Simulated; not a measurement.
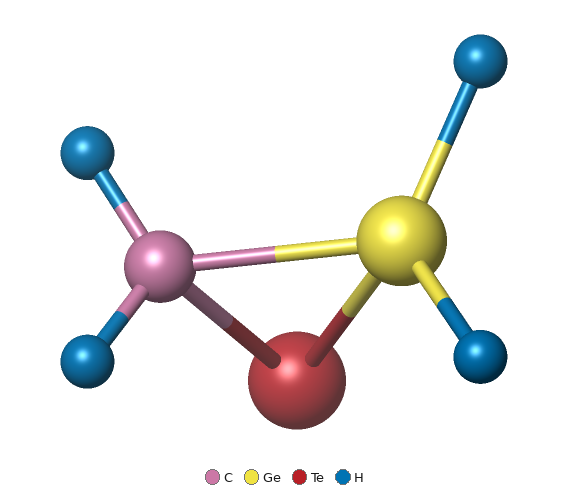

Starting geometry of the run.

Input file:

```yaml
crystal:
  periodic: [false, false, false]
  atoms:
    - {symbol: C, position_ang: [-0.712131, -0.584712, -0.325627]}
    - {symbol: Ge, position_ang: [0.766784, 0.383685, 0.442171]}
    - {symbol: Te, position_ang: [-0.686548, 1.373927, -1.351878]}
    - {symbol: H, position_ang: [-0.496545, -1.403590, -1.001836]}
    - {symbol: H, position_ang: [-1.605176, -0.721349, 0.272795]}
    - {symbol: H, position_ang: [0.612173, 0.925375, 1.862411]}
    - {symbol: H, position_ang: [2.182743, -0.041235, 0.056264]}
basis:
  gaussian: {orbitals: def2-SVP}
hamiltonian: {xc: {name: PBE}}
md: {timestep: 1 fs, n_steps: 20, ensemble: nve, temperature: 300, initial_velocities: maxwell_boltzmann, seed: 607}
```

It was started with:

```sh
dft run in.yaml --threads 2 --pin off --events-out ev --progress --plain --max-ram 4352MiB
```

What the program printed (its end):

```
mean field -64894.81636214 eV, -2384.8405140221 hartree, gradient 1.6e-5 eV, S^2 0.000000; 1 other end points of the search recorded, 0 dependent functions left out
the calculation of the forces begins
reference -64894.81639459 eV, -2384.8405152148 hartree; 33, 33 occupied and 59, 59 virtual orbitals, 1061 factors
md step    20: t =    20.00 fs  T =   216.7 K  F+E_penalty+E_count = -64894.81636214 eV  E_kin = 0.140036 eV  conserved = -64894.67632633 eV  (28 SCF iters)
Total energy: -64894.81639459 eV, -2384.8405152148 hartree
Atom 0 at    -0.726463    -0.629678    -0.313029 Å, force     1.016011     0.498297    -0.385663 eV/Å
Atom 1 at     0.782589     0.377619     0.460740 Å, force     0.054089    -0.386895    -0.278061 eV/Å
Atom 2 at    -0.695399     1.382789    -1.363729 Å, force     0.131495     0.060556     0.050814 eV/Å
Atom 3 at    -0.366645    -1.376618    -1.062204 Å, force    -0.660221    -0.011002     0.555876 eV/Å
Atom 4 at    -1.645069    -0.725598     0.272200 Å, force    -0.216573    -0.456402    -0.058979 eV/Å
Atom 5 at     0.672617     0.947496     1.886260 Å, force    -0.037084     0.021436     0.068985 eV/Å
Atom 6 at     2.184651    -0.235014     0.105536 Å, force    -0.287717     0.274009     0.047028 eV/Å
Dipole moment:     0.091462    -0.206239     0.206809 e Å
```

The run converged.

The run behind this (7 atoms in its input) took 35 s of wall time on 2 threads of Arm Neoverse V1. The host was shared, and the program was a development build.
